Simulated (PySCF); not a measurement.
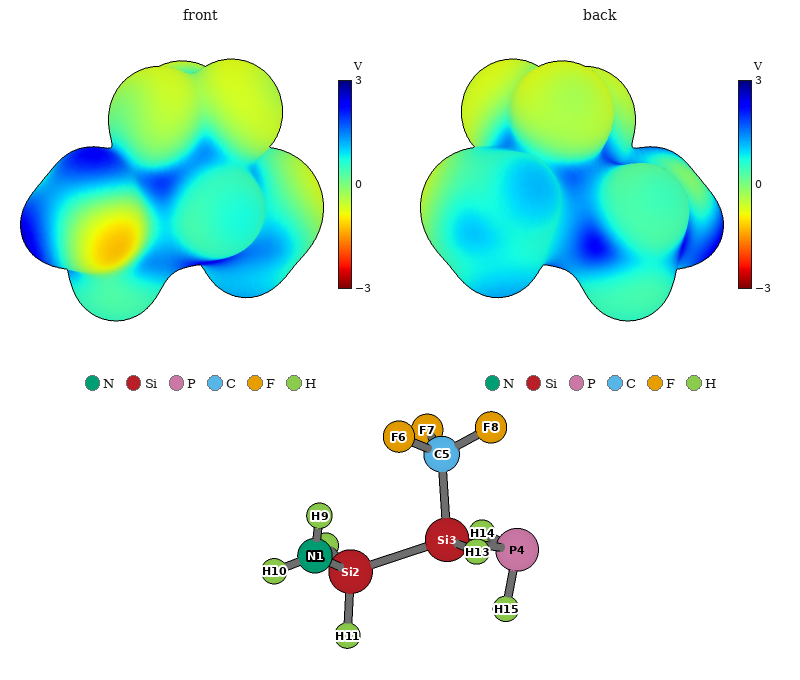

The picture shows: CH$_{7}$F$_{3}$NPSi$_{2}$. The electrostatic potential painted on the density surface at 0.004 e/bohr³, seen from the front and from behind; the colour scale runs from red (negative) to blue (positive). The bare structure is drawn below in the same view.

Geometry: GFN2-xTB.

These are results of PySCF, PBE0/def2-SVPD, SCF density, gas phase, not measurements.

```xyz
15

N     2.4425   -0.7268   -0.2787
Si    1.4431    0.6591   -0.4339
Si   -0.4804    0.1526    0.7964
P    -2.1786    1.5910    1.0224
C    -1.3548   -1.2821   -0.2070
F    -0.4872   -2.2757   -0.5258
F    -1.8526   -0.8506   -1.3880
F    -2.3724   -1.8719    0.4394
H     2.0571   -1.6463   -0.4281
H     3.3980   -0.6988   -0.5962
H     2.2011    1.7556    0.1738
H     1.0918    1.0666   -1.8094
H    -0.3582   -0.5067    2.1079
H    -2.1825    1.9935   -0.3045
H    -1.3716    2.6484    1.4096
```

Question: Where is the surface potential most negative and most positive?

Answer: The most negative region (about −1.2 V) lies over N1, the most positive (about +2.4 V) over Si3 and H10. N1 is a likely acceptor of a hydrogen bond.

Run time: a run of the TDDFT PBE0/def2-SVPD calculation behind this (15 atoms in its input) took 52 s of wall time on one thread of Intel Xeon Platinum 8488C, with a peak memory of 0.93 GiB. The host was shared, so the time is rough.
